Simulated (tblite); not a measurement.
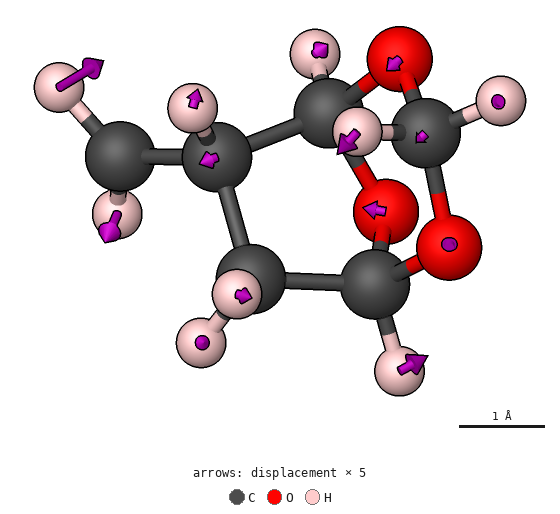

This is a relaxation of C6H9O3 (multiplicity 2). The starting structure is drawn; purple arrows show the displacements, magnified 5 times. The two geometries are superimposed by the best rigid fit.

A ball-and-stick model, seen at a tilt.

All numbers below come from tblite 0.8.0, GFN2-xTB geometry optimisation, gas phase. 

Which element moves most?

Answer. Hydrogen: up to 0.16 Å, against 0.06 Å for oxygen.

Describe the change and its energy.

Answer. After 49 geometry steps the energy has fallen by 3.63 kcal/mol. An H atom moves most after the best rigid fit: 0.16 Å. By element the largest moves are H 0.16 Å, O 0.06 Å, C 0.05 Å. Among the contacts that change: C–C 1.540 → 1.589 Å, C–O 1.430 → 1.396 Å, C–C 1.515 → 1.543 Å, C–C 1.487 → 1.461 Å. Bond angles that change, for instance: C–C–H 111.3° → 106.8°, C–C–H 111.0° → 115.0°, H–C–H 105.7° → 109.2°. The run took 0.25 s on 1 thread of Arm Neoverse V2, with other jobs on the host.
